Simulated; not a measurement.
# ZnCd3O: from a guess to a relaxed structure

The task: take a trial cell of ZnCd3O to zero force and stress.

Method: DFT PBE, scalar-relativistic, plane waves, PAW.

### 1 The starting structure

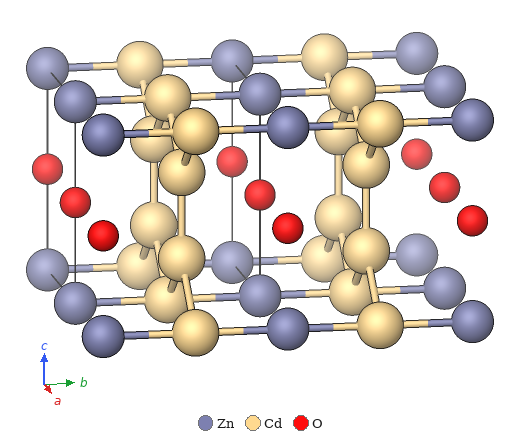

Start, viewed slightly off an axis; zinc blue, cadmium orange, oxygen red. 2×2×1 cells are drawn. Atoms on the faces are drawn again on the opposite ones.

As a file:

```cif
data_structure
_symmetry_space_group_name_H-M 'Pmmm'
_symmetry_Int_Tables_number 47
_cell_length_a 3.8324
_cell_length_b 4.6846
_cell_length_c 5.1556
_cell_angle_alpha 90.000
_cell_angle_beta 90.000
_cell_angle_gamma 90.000
_cell_volume 92.56
loop_
_atom_site_label
_atom_site_type_symbol
_atom_site_symmetry_multiplicity
_atom_site_Wyckoff_symbol
_atom_site_fract_x
_atom_site_fract_y
_atom_site_fract_z
_atom_site_occupancy
Zn1 Zn 1 a 0.00000 0.00000 0.00000 1
Cd1 Cd 2 t 0.50000 0.50000 0.28648 1
Cd2 Cd 1 e 0.00000 0.50000 0.00000 1
O1 O 1 c 0.00000 0.00000 0.50000 1
```

The cell is invented: random cell by space group and Wyckoff sites (Pmmm, No. 47). Its size is a rough estimate.

### 2 Probe: one point on a coarse mesh

File input.yaml:

```yaml
crystal:
  lattice:
    - [3.83241211, 0.0, 0.0]
    - [0.0, 4.68457759, 0.0]
    - [0.0, 0.0, 5.15562558]
  atoms:
    - { symbol: Zn, position: [0.0, 0.0, 0.0] }
    - { symbol: Cd, position: [0.5, 0.5, 0.28647647] }
    - { symbol: Cd, position: [0.5, 0.5, 0.71352353] }
    - { symbol: Cd, position: [0.0, 0.5, 0.0] }
    - { symbol: O, position: [0.0, 0.0, 0.5] }
basis:
  ecutwfc: 420
kpoints:
  mp_grid: { grid: [4, 4, 4] }
hamiltonian:
  xc: pbe
scf:
  occupations: { method: gaussian, width: 0.1 }
  lower_state_search: "off"
output:
  forces: true
  stress: true
  eigenvalues: true
```

Run with:

```sh
$ dft run input.yaml --threads 1 --pin off --max-ram 2560MiB --backend cpu --events-out ev --progress --plain --runs-dir out
```

The program printed, shortened:

```text
[...]
SCF converged after 9 iterations
Free energy (F): -28641.404356 eV
[...]
E sigma→0 (E₀):  -28641.394905 eV
Entropy (-TS):   -0.018901 eV (-3.780 meV/atom)
Fermi energy:    11.664870 eV
[...]
--- Forces (eV/Å), atoms counted from 1 ---
  atom   1  Zn     0.00000000     0.00000000     0.00000000
  atom   2  Cd     0.00000000    -0.00000000    -2.83919230
  atom   3  Cd     0.00000000     0.00000000     2.83919230
  atom   4  Cd     0.00000000    -0.00000000     0.00000000
  atom   5  O      0.00000000     0.00000000     0.00000000
[...]
--- Stress (GPa, compression-positive) ---
       37.325836       0.000000       0.000000
        0.000000      11.855196       0.000000
        0.000000       0.000000      41.539167
  P = ⅓ Tr σ = 30.2401 GPa (302.401 kbar)
--- Band table (eV; the first three rows and the last of 27) ---
[...]
```

Wall time 6.9 s (1 thread of Intel Xeon at 2.70GHz, shared host); peak memory 0.43 GiB.

The probe gives pressure 30.2 GPa, largest force 2.84 eV/Å, gap on this mesh none (metal). A guess like this is first relaxed loosely on the coarse mesh.

### 3 Spin check on a coarse mesh

input.yaml, as its differences from that of step 2:

```diff
@@ -10,3 +10,3 @@
     - { symbol: Cd, position: [0.0, 0.5, 0.0] }
-    - { symbol: O, position: [0.0, 0.0, 0.5] }
+    - { symbol: O, position: [0.0, 0.0, 0.5], spin: 1.0 }
 basis:
@@ -24 +24,4 @@
   eigenvalues: true
+  populations: true
+magnetization:
+  spin_polarized: true
```

Run with:

```sh
$ dft run input.yaml --threads 1 --pin off --max-ram 2560MiB --backend cpu --events-out ev --progress --plain --runs-dir out
```

The program printed, shortened:

```text
[...]
SCF converged after 20 iterations
Magnetization: 0.2780 μB (39.1390 up, 38.8610 down)
Absolute magnetization: 0.3271 μB (∫|ρ↑−ρ↓|, with the PAW one-centre terms)
Spin contamination: 0.0101 ħ² per cell (⟨S²⟩ above its minimum at these occupations)
[...]
        0.000000      11.813366       0.000000
        0.000000       0.000000      41.710929
  P = ⅓ Tr σ = 30.3106 GPa (303.106 kbar)
--- Band table (eV; the first three rows and the last of 54) ---
[...]
--- Löwdin populations: 5 sites ---
  site symbol       q [e]    m [muB]
     0     Zn     11.4342     0.0182
     1     Cd     19.3896     0.0085
     2     Cd     19.3896     0.0085
     3     Cd     19.4683     0.0142
     4      O      6.9983     0.2480
  spilling = 0.016924 (of n_electrons = 78.000000)
```

It took 28 s on 1 thread of Intel Xeon at 2.70GHz, shared host; peak memory 0.49 GiB.

Per atom:

```
atom  moment in the atom's sphere (μB)  Löwdin electrons
 Zn1                              0.01             11.43
 Cd2                              0.00             19.39
 Cd3                              0.00             19.39
 Cd4                              0.00             19.47
  O5                              0.25              7.00
```

The Löwdin counts miss 1.32 of the 78 electrons, which the atomic orbitals do not span, so they are no charges.

The same cell is solved with trial moments on O. The largest site moment that stays is 0.25 μB and the cell's total 0.28 μB. The workflow keeps spin only above 0.25 μB on a site, so the next run goes without spin.

[end of part 1 of 3]
